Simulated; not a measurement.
**Run report: Si2PNH6, molecular dynamics (part 3 of 4)**

Si2PNH6; RKS r2SCAN/def2-SVP. It belongs to a series of runs on one base structure; here: dynamics from the highest image of the converged band.

Geometry of the input (Å):
```
Si -1.2643  1.3283  -0.6093
N  0.1916  0.3129  0.0077
Si 0.2622  -1.2490  0.8272
P  1.6205  -0.6769  -0.8208
H  -2.2919  0.4035  -1.2164
H  -0.2214  1.3436  0.6840
H  -0.6871  2.0858  -1.7696
H  -0.8350  -2.2150  0.5655
H  0.6822  -1.1860  2.2509
H  2.6264  -0.1986  0.0841
```

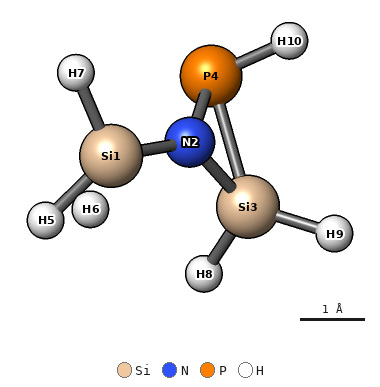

*The geometry at step 65 of the log (ball-and-stick view, seen at a tilt; atoms are numbered from 1 in the order of the input).*

Trajectory as extended XYZ, continued
```
10
Properties=species:S:1:pos:R:3:forces:R:3 step=9 time_fs=4.5 energy=-26616.72601 temperature=67.6
Si   -1.2633    1.3329   -0.6164    0.1895   0.1395   0.1289
N     0.1861    0.3123    0.0247   -0.1071   0.1018  -0.2082
Si    0.2647   -1.2562    0.8359    0.1174   0.1297  -0.4078
P     1.6228   -0.6779   -0.8260   -0.4043  -0.1593  -0.1262
H    -2.2945    0.4649   -1.2737   -0.1234  -0.2391   0.0654
H    -0.2466    1.3368    0.7234   -0.1126   0.0326  -0.2291
H    -0.7559    2.1187   -1.8002    0.1723  -0.0315   0.2137
H    -0.8237   -2.2191    0.5591   -0.0731  -0.0904  -0.0026
H     0.6754   -1.1983    2.2468    0.0726   0.0141   0.2630
H     2.6279   -0.1559    0.0218    0.2687   0.1025   0.3028
10
Properties=species:S:1:pos:R:3:forces:R:3 step=14 time_fs=7.0 energy=-26616.71417 temperature=56.1
Si   -1.2623    1.3358   -0.6200    0.0315  -0.0332   0.1103
N     0.1825    0.3125    0.0332   -0.1232   0.0374  -0.3867
Si    0.2665   -1.2599    0.8396    0.1612   0.1487  -0.2671
P     1.6231   -0.6788   -0.8292   -0.1430   0.0302   0.2015
H    -2.3051    0.4816   -1.3010   -0.0047  -0.1798   0.1928
H    -0.2689    1.3354    0.7286   -0.1442   0.1176  -0.1686
H    -0.7820    2.1346   -1.8019    0.2740   0.0063   0.2016
H    -0.8230   -2.2280    0.5553    0.0043  -0.0325   0.0252
H     0.6770   -1.2041    2.2637    0.0014   0.0040   0.0339
H     2.6489   -0.1243    0.0097   -0.0573  -0.0986   0.0570
10
Properties=species:S:1:pos:R:3:forces:R:3 step=19 time_fs=9.5 energy=-26616.69962 temperature=42.2
Si   -1.2612    1.3387   -0.6234   -0.1047  -0.2725   0.0916
N     0.1784    0.3128    0.0399   -0.0676  -0.1260  -0.5771
Si    0.2685   -1.2633    0.8428    0.1814   0.1885  -0.1019
P     1.6231   -0.6797   -0.8320    0.0512   0.2070   0.4668
H    -2.3159    0.4877   -1.3170    0.1237  -0.0709   0.3025
H    -0.2999    1.3413    0.7242   -0.2081   0.2559  -0.0064
H    -0.7920    2.1510   -1.7918    0.3346   0.0574   0.1300
H    -0.8219   -2.2387    0.5531    0.0898   0.0378   0.0542
H     0.6787   -1.2097    2.2826   -0.0723  -0.0076  -0.2201
H     2.6667   -0.0985    0.0014   -0.3281  -0.2697  -0.1396
10
Properties=species:S:1:pos:R:3:forces:R:3 step=23 time_fs=11.5 energy=-26616.70994 temperature=52.2
Si   -1.2605    1.3406   -0.6260   -0.0196  -0.4275   0.1202
N     0.1749    0.3127    0.0436    0.0435  -0.3187  -0.7250
Si    0.2705   -1.2657    0.8451    0.1825   0.2803  -0.1101
P     1.6231   -0.6802   -0.8336   -0.0435   0.2286   0.4951
H    -2.3199    0.4892   -1.3171    0.1437  -0.0096   0.3248
H    -0.3337    1.3567    0.7200   -0.3357   0.4021   0.1374
H    -0.7858    2.1663   -1.7778    0.3238   0.0769   0.0867
H    -0.8176   -2.2460    0.5535    0.1098   0.0506   0.0608
H     0.6772   -1.2144    2.2893   -0.0818  -0.0108  -0.2695
H     2.6681   -0.0887   -0.0103   -0.3227  -0.2718  -0.1204
10
Properties=species:S:1:pos:R:3:forces:R:3 step=28 time_fs=14.0 energy=-26616.78066 temperature=120.7
Si   -1.2595    1.3421   -0.6289    0.4969  -0.5510   0.2597
N     0.1708    0.3112    0.0453    0.2785  -0.6494  -0.9232
Si    0.2732   -1.2682    0.8478    0.1654   0.4836  -0.3314
P     1.6230   -0.6803   -0.8348   -0.4918   0.1099   0.3189
H    -2.3178    0.4905   -1.3003    0.0204   0.0127   0.2648
H    -0.3956    1.3986    0.7224   -0.6792   0.6529   0.2587
H    -0.7612    2.1895   -1.7555    0.2145   0.0538   0.0965
H    -0.8066   -2.2528    0.5572    0.0603  -0.0060   0.0436
H     0.6714   -1.2209    2.2843   -0.0219  -0.0081  -0.0965
H     2.6541   -0.0899   -0.0301   -0.0432  -0.0984   0.1090
10
Properties=species:S:1:pos:R:3:forces:R:3 step=33 time_fs=16.5 energy=-26616.97343 temperature=307.6
Si   -1.2573    1.3424   -0.6312    1.5163  -0.7077   0.5716
N     0.1679    0.3069    0.0430    0.5827  -1.0823  -1.1889
Si    0.2763   -1.2696    0.8497    0.1154   0.7361  -0.6369
P     1.6219   -0.6803   -0.8354   -1.0469   0.0061   0.1259
H    -2.3151    0.4924   -1.2677   -0.2209   0.0265   0.1782
H    -0.4994    1.4801    0.7397   -1.2851   1.0018   0.2610
H    -0.7243    2.2157   -1.7272    0.0125   0.0090   0.1475
H    -0.7921   -2.2601    0.5635   -0.0172  -0.0965   0.0167
H     0.6644   -1.2278    2.2741    0.0683  -0.0069   0.1772
H     2.6378   -0.0969   -0.0433    0.2750   0.1138   0.3478
10
Properties=species:S:1:pos:R:3:forces:R:3 step=37 time_fs=18.5 energy=-26617.35132 temperature=673.3
Si   -1.2534    1.3416   -0.6322    2.5267  -0.9668   0.9609
N     0.1673    0.3002    0.0375    0.6982  -1.3245  -1.4100
Si    0.2790   -1.2696    0.8503    0.0472   0.8834  -0.7476
P     1.6196   -0.6803   -0.8357   -1.2507   0.1069   0.1736
H    -2.3216    0.4953   -1.2336   -0.3853   0.1042   0.1647
H    -0.6361    1.5872    0.7645   -1.8131   1.2027   0.1110
H    -0.6937    2.2373   -1.6985   -0.1700  -0.0043   0.1517
H    -0.7809   -2.2697    0.5693   -0.0383  -0.1322   0.0075
H     0.6614   -1.2337    2.2724    0.1040  -0.0099   0.2649
H     2.6351   -0.0986   -0.0401    0.2814   0.1404   0.3232
10
Properties=species:S:1:pos:R:3:forces:R:3 step=42 time_fs=21.0 energy=-26618.18960 temperature=1482.2
Si   -1.2435    1.3387   -0.6315    3.2922  -1.2393   1.6702
N     0.1691    0.2869    0.0253    0.2987  -1.0534  -1.4587
Si    0.2824   -1.2679    0.8497   -0.0606   0.8163  -0.5509
P     1.6147   -0.6799   -0.8356   -1.0633   0.4501   0.4594
H    -2.3500    0.5054   -1.1818   -0.3429   0.2752   0.1866
H    -0.9042    1.7836    0.7987   -1.9007   0.8493  -0.4576
H    -0.6649    2.2641   -1.6551   -0.3034  -0.0075   0.0260
H    -0.7686   -2.2884    0.5771    0.0191  -0.0702   0.0131
H     0.6629   -1.2415    2.2832    0.0749   0.0014   0.0854
H     2.6449   -0.0942   -0.0205   -0.0139  -0.0220   0.0264
10
Properties=species:S:1:pos:R:3:forces:R:3 step=47 time_fs=23.5 energy=-26618.94577 temperature=2211.4
Si   -1.2267    1.3332   -0.6272    2.5982  -0.7968   2.6422
N     0.1720    0.2691    0.0068   -0.4974  -0.3229  -1.1782
Si    0.2857   -1.2646    0.8479   -0.1645   0.4344  -0.1026
P     1.6077   -0.6788   -0.8347   -0.6578   0.7574   0.6394
H    -2.3972    0.5313   -1.1196    0.0149   0.3208   0.0787
H    -1.2804    2.0267    0.8033   -0.9079  -0.2830  -1.4348
H    -0.6532    2.2902   -1.6107   -0.2329  -0.0476  -0.1881
H    -0.7550   -2.3109    0.5856    0.1070   0.0753   0.0104
H     0.6688   -1.2491    2.2985    0.0197   0.0472  -0.2189
H     2.6540   -0.0911    0.0008   -0.2794  -0.1848  -0.2480
10
Properties=species:S:1:pos:R:3:forces:R:3 step=51 time_fs=25.5 energy=-26619.06977 temperature=2331.5
Si   -1.2093    1.3276   -0.6198    1.1948  -0.0263   2.9559
N     0.1730    0.2538   -0.0116   -1.0019   0.2058  -0.8437
Si    0.2881   -1.2612    0.8463   -0.2169   0.0681   0.1864
P     1.6011   -0.6768   -0.8331   -0.4154   0.8014   0.5368
H    -2.4354    0.5653   -1.0662    0.3458   0.1835  -0.0871
H    -1.6227    2.2126    0.7492    0.3594  -1.1910  -1.8263
H    -0.6540    2.3092   -1.5824   -0.0986  -0.1118  -0.2900
H    -0.7400   -2.3262    0.5928    0.1245   0.1569  -0.0074
H     0.6746   -1.2532    2.3026    0.0045   0.1016  -0.3363
H     2.6506   -0.0958    0.0084   -0.2962  -0.1881  -0.2884
10
Properties=species:S:1:pos:R:3:forces:R:3 step=56 time_fs=28.0 energy=-26618.69585 temperature=1971.2
Si   -1.1855    1.3206   -0.6050   -0.5028   0.8028   2.2663
N     0.1704    0.2355   -0.0378   -1.3086   0.6126  -0.3603
Si    0.2907   -1.2568    0.8446   -0.2317  -0.2521   0.2714
P     1.5922   -0.6730   -0.8303   -0.3403   0.6103   0.1197
H    -2.4639    0.6161   -1.0050    0.6004  -0.1666  -0.3156
H    -2.0265    2.3806    0.5872    1.7050  -1.6626  -1.3685
H    -0.6598    2.3263   -1.5622    0.0486  -0.2333  -0.2638
H    -0.7150   -2.3371    0.6013    0.0357   0.1370  -0.0457
H     0.6824   -1.2526    2.2906    0.0460   0.1704  -0.2094
H     2.6318   -0.1108    0.0036   -0.0523  -0.0185  -0.0940
10
Properties=species:S:1:pos:R:3:forces:R:3 step=60 time_fs=30.0 energy=-26618.24569 temperature=1536.6
Si   -1.1669    1.3162   -0.5896   -1.3804   1.2392   1.2480
N     0.1643    0.2226   -0.0600   -1.3108   0.7197   0.0714
Si    0.2924   -1.2537    0.8437   -0.2203  -0.3529   0.1428
P     1.5845   -0.6690   -0.8278   -0.3853   0.3847  -0.3007
H    -2.4620    0.6504   -0.9690    0.6181  -0.5289  -0.4838
H    -2.2811    2.4456    0.3978    2.3011  -1.5551  -0.6291
H    -0.6628    2.3302   -1.5574    0.1323  -0.3298  -0.1712
H    -0.6933   -2.3401    0.6062   -0.0933   0.0395  -0.0737
H     0.6906   -1.2451    2.2719    0.1105   0.2115   0.0495
H     2.6139   -0.1240   -0.0047    0.2281   0.1721   0.1469
10
Properties=species:S:1:pos:R:3:forces:R:3 step=65 time_fs=32.5 energy=-26617.77797 temperature=1084.9
Si   -1.1465    1.3130   -0.5682   -2.0143   1.5670  -0.0970
N     0.1517    0.2092   -0.0873   -1.0415   0.5974   0.6488
Si    0.2941   -1.2504    0.8428   -0.2121  -0.3675  -0.0265
P     1.5743   -0.6635   -0.8252   -0.2643   0.2613  -0.6049
H    -2.4273    0.6631   -0.9505    0.4670  -0.9696  -0.6477
H    -2.4756    2.4453    0.1307    2.5587  -1.1402   0.3212
H    -0.6592    2.3174   -1.5604    0.2285  -0.3785  -0.0847
H    -0.6716   -2.3422    0.6084   -0.2174  -0.0739  -0.0714
H     0.7068   -1.2242    2.2521    0.1548   0.2300   0.3013
H     2.6038   -0.1311   -0.0070    0.3407   0.2741   0.2609
10
Properties=species:S:1:pos:R:3:forces:R:3 step=70 time_fs=35.0 energy=-26617.59647 temperature=909.4
Si   -1.1304    1.3132   -0.5469   -2.5008   1.5792  -1.3748
N     0.1347    0.1984   -0.1118   -0.5246   0.2594   1.2277
Si    0.2953   -1.2480    0.8418   -0.2272  -0.3830   0.0574
P     1.5636   -0.6573   -0.8238    0.1733   0.4111  -0.5251
H    -2.3645    0.6190   -0.9703    0.3525  -1.1820  -0.7024
H    -2.5187    2.3771   -0.1178    2.4455  -0.6438   1.1728
H    -0.6417    2.2825   -1.5689    0.3457  -0.3231  -0.1074
H    -0.6622   -2.3480    0.6067   -0.1971  -0.0580  -0.0045
H     0.7317   -1.1899    2.2485    0.0771   0.1938   0.2072
H     2.6121   -0.1230    0.0045    0.0556   0.1464   0.0490
10
Properties=species:S:1:pos:R:3:forces:R:3 step=74 time_fs=37.0 energy=-26617.67168 temperature=981.4
Si   -1.1213    1.3158   -0.5319   -2.6733   1.0630  -2.4695
N     0.1194    0.1905   -0.1277   -0.0198  -0.0582   1.6611
Si    0.2960   -1.2466    0.8411   -0.2514  -0.4072   0.2667
P     1.5553   -0.6519   -0.8234    0.5199   0.5959  -0.3690
H    -2.2983    0.5342   -1.0158    0.4220  -0.9659  -0.5835
H    -2.4484    2.2936   -0.2685    1.9345  -0.1466   1.8054
H    -0.6132    2.2405   -1.5803    0.4391  -0.2390  -0.1737
H    -0.6631   -2.3550    0.6050   -0.0932   0.0363   0.0797
H     0.7551   -1.1540    2.2546   -0.0526   0.1202  -0.0466
H     2.6220   -0.1098    0.0165   -0.2251   0.0017  -0.1706
10
Properties=species:S:1:pos:R:3:forces:R:3 step=79 time_fs=39.5 energy=-26617.74259 temperature=1047.9
Si   -1.1148    1.3206   -0.5181   -1.1480  -1.1191  -4.0842
N     0.1003    0.1805   -0.1410    0.5785  -0.3458   2.1113
Si    0.2963   -1.2457    0.8408   -0.2741  -0.3977   0.4706
P     1.5458   -0.6440   -0.8235    0.6862   0.7204  -0.2941
H    -2.1923    0.3807   -1.1022    0.5131  -0.0987  -0.1795
H    -2.2667    2.1876   -0.3572   -0.2741   1.3251   2.5271
H    -0.5541    2.1756   -1.6039    0.4356  -0.1375  -0.1599
H    -0.6687   -2.3615    0.6076    0.0328   0.1341   0.1735
H     0.7810   -1.1032    2.2589   -0.1923  -0.0017  -0.2841
H     2.6222   -0.0934    0.0222   -0.3577  -0.0791  -0.2808
10
Properties=species:S:1:pos:R:3:forces:R:3 step=84 time_fs=42.0 energy=-26617.59208 temperature=906.9
Si   -1.1104    1.3228   -0.5131    1.4499  -3.9687  -5.6127
N     0.0837    0.1690   -0.1453    1.0614  -0.4435   2.3689
Si    0.2960   -1.2456    0.8415   -0.2530  -0.3346   0.4827
P     1.5375   -0.6347   -0.8242    0.5318   0.6332  -0.4185
H    -2.0574    0.2227   -1.1987    0.2559   1.0290   0.3310
H    -2.1070    2.1657   -0.2958   -2.8158   3.1223   2.9202
H    -0.4706    2.1024   -1.6357    0.1182  -0.0324   0.1048
H    -0.6729   -2.3606    0.6202    0.0575   0.1064   0.2128
H     0.7959   -1.0525    2.2476   -0.2220  -0.1075  -0.2365
H     2.6025   -0.0809    0.0123   -0.1840  -0.0043  -0.1526
10
Properties=species:S:1:pos:R:3:forces:R:3 step=88 time_fs=44.0 energy=-26618.06308 temperature=1356.7
Si   -1.1053    1.3192   -0.5175   -0.1601  -2.4957  -5.2874
N     0.0736    0.1584   -0.1415    1.3400  -0.4301   2.3873
Si    0.2954   -1.2461    0.8428   -0.1979  -0.2949   0.3929
P     1.5317   -0.6264   -0.8254    0.2804   0.4311  -0.6107
H    -1.9383    0.1364   -1.2635   -0.2399   1.6380   0.5814
H    -2.0806    2.2665   -0.1259   -0.6956   1.0615   1.9119
H    -0.3979    2.0423   -1.6574   -0.2600   0.1207   0.3700
H    -0.6740   -2.3554    0.6392    0.0014  -0.0050   0.1999
H     0.7985   -1.0162    2.2286   -0.1587  -0.1558  -0.0047
H     2.5785   -0.0712   -0.0023    0.0905   0.1302   0.0595
10
Properties=species:S:1:pos:R:3:forces:R:3 step=93 time_fs=46.5 energy=-26618.12549 temperature=1419.1
Si   -1.0995    1.3102   -0.5327   -1.4680  -0.0358  -3.2047
N     0.0661    0.1437   -0.1276    1.3557  -0.2005   2.1145
Si    0.2943   -1.2472    0.8452   -0.0969  -0.3801   0.3481
P     1.5249   -0.6153   -0.8279    0.0890   0.1848  -0.7507
H    -1.8054    0.1155   -1.3142   -0.9969   1.6661   0.5291
H    -2.0779    2.4388    0.1784    1.4275  -1.5727  -0.2184
H    -0.3216    1.9751   -1.6647   -0.5203   0.4358   0.4574
H    -0.6756   -2.3498    0.6736   -0.0830  -0.1563   0.1530
H     0.7938   -0.9791    2.2060   -0.0348  -0.1799   0.3312
H     2.5542   -0.0517   -0.0169    0.3277   0.2386   0.2405
10
Properties=species:S:1:pos:R:3:forces:R:3 step=98 time_fs=49.0 energy=-26617.84670 temperature=1151.1
Si   -1.0964    1.3009   -0.5548   -0.6317   1.0950  -0.9636
N     0.0642    0.1282   -0.1048    0.8683   0.3805   1.4607
Si    0.2930   -1.2492    0.8483    0.0374  -0.7045   0.6412
P     1.5183   -0.6038   -0.8319    0.2657   0.1167  -0.5761
H    -1.7322    0.1899   -1.3355   -1.7688   0.7979   0.0110
H    -1.9998    2.5271    0.4748    1.5090  -2.1903  -1.4484
H    -0.2747    1.9342   -1.6462   -0.4301   0.7742   0.2401
H    -0.6818   -2.3529    0.7170   -0.0715  -0.1831   0.0981
H     0.7867   -0.9529    2.2020    0.0227  -0.2193   0.4113
H     2.5476   -0.0190   -0.0185    0.1991   0.1329   0.1257
10
Properties=species:S:1:pos:R:3:forces:R:3 step=102 time_fs=51.0 energy=-26617.84286 temperature=1148.1
Si   -1.0950    1.2950   -0.5742    0.4751   1.7112   0.8626
N     0.0655    0.1169   -0.0818    0.1977   1.0387   0.6932
Si    0.2920   -1.2519    0.8518    0.1684  -1.0841   1.1326
P     1.5134   -0.5945   -0.8359    0.5318   0.1367  -0.3004
H    -1.7474    0.2859   -1.3508   -2.2661  -0.1504  -0.5720
H    -1.8728    2.5057    0.6536    1.1813  -2.1733  -1.9995
H    -0.2558    1.9335   -1.6204   -0.2441   0.9408  -0.0016
H    -0.6896   -2.3629    0.7562    0.0201  -0.0939   0.0442
H     0.7817   -0.9413    2.2158   -0.0059  -0.2814   0.2311
H     2.5511    0.0131   -0.0143   -0.0582  -0.0442  -0.0902
10
Properties=species:S:1:pos:R:3:forces:R:3 step=107 time_fs=53.5 energy=-26618.36909 temperature=1656.0
Si   -1.0922    1.2909   -0.5967    1.1464   1.2096   1.9258
N     0.0677    0.1070   -0.0508   -0.6516   1.8042  -0.4156
Si    0.2911   -1.2574    0.8585    0.3402  -1.5111   1.7376
P     1.5082   -0.5826   -0.8413    0.6986   0.0747  -0.0108
H    -1.8849    0.4005   -1.3985   -1.7782  -0.0770  -0.3539
H    -1.6529    2.3637    0.7687    0.5920  -1.8392  -2.3574
H    -0.2452    1.9823   -1.5885   -0.1568   0.8290  -0.1266
H    -0.6978   -2.3799    0.8071    0.1447   0.0512  -0.0510
H     0.7748   -0.9422    2.2441   -0.0577  -0.3432  -0.0762
H     2.5516    0.0503   -0.0144   -0.2776  -0.1984  -0.2718
10
Properties=species:S:1:pos:R:3:forces:R:3 step=112 time_fs=56.0 energy=-26619.06112 temperature=2321.7
Si   -1.0872    1.2891   -0.6155    0.7602  -0.1870   0.9949
N     0.0672    0.1047   -0.0215   -1.0182   2.0216  -1.4105
Si    0.2909   -1.2661    0.8688    0.4942  -1.6147   1.8964
P     1.5044   -0.5705   -0.8468    0.5178  -0.1847   0.1190
H    -2.1217    0.5146   -1.4626    0.0152   0.7809   0.7346
H    -1.3992    2.1150    0.7469   -0.3522  -0.7621  -1.7346
H    -0.2453    2.0788   -1.5629   -0.3194   0.3365  -0.0010
H    -0.6979   -2.3943    0.8548    0.1689   0.0990  -0.1665
H     0.7648   -0.9633    2.2686   -0.0417  -0.3172  -0.2105
H     2.5369    0.0765   -0.0296   -0.2248  -0.1723  -0.2218
10
Properties=species:S:1:pos:R:3:forces:R:3 step=116 time_fs=58.0 energy=-26618.91470 temperature=2179.0
Si   -1.0820    1.2876   -0.6290    0.4820  -1.3673  -1.5749
N     0.0638    0.1089   -0.0023   -0.7762   1.5433  -1.9704
Si    0.2915   -1.2755    0.8800    0.5884  -1.3476   1.5655
P     1.5020   -0.5611   -0.8511    0.1611  -0.5270   0.1110
H    -2.3169    0.6354   -1.4868    1.2045   0.8958   1.1937
H    -1.2092    1.8827    0.6586   -1.3352   1.1462   0.9602
H    -0.2586    2.1719   -1.5428   -0.4529  -0.1281   0.1202
H    -0.6909   -2.4020    0.8862    0.0920   0.0334  -0.2540
H     0.7551   -0.9937    2.2800    0.0335  -0.2231  -0.1290
H     2.5157    0.0902   -0.0512    0.0028  -0.0256  -0.0223
10
Properties=species:S:1:pos:R:3:forces:R:3 step=121 time_fs=60.5 energy=-26618.06710 temperature=1366.5
Si   -1.0747    1.2831   -0.6494   -0.5094  -1.2101  -3.8815
N     0.0568    0.1198    0.0142   -0.0132   0.3016  -2.3203
Si    0.2934   -1.2897    0.8968    0.6453  -0.6960   0.7512
P     1.4992   -0.5504   -0.8562   -0.2627  -0.9769   0.0734
H    -2.4952    0.8318   -1.4542    1.9252   0.4804   1.1647
H    -1.0435    1.6602    0.6191   -1.7785   2.6020   4.0324
H    -0.2990    2.2803   -1.5114   -0.4118  -0.5248   0.1576
H    -0.6780   -2.4104    0.9115   -0.0589  -0.1061  -0.3375
H     0.7454   -1.0429    2.2885    0.1585  -0.0510   0.1104
H     2.4906    0.1069   -0.0781    0.3056   0.1809   0.2496
```

The r2SCAN/def2-SVP dynamics run behind this (10 atoms in its input) took 12 min of wall time on 2 threads of Arm Neoverse V1, with a peak memory of 0.16 GiB. The command was `dft run input.yaml --threads 2 --pin off --max-ram 3072MiB --backend cpu --events-out ev --progress --plain --runs-dir out`. The host was shared with other jobs. The program was a development build.
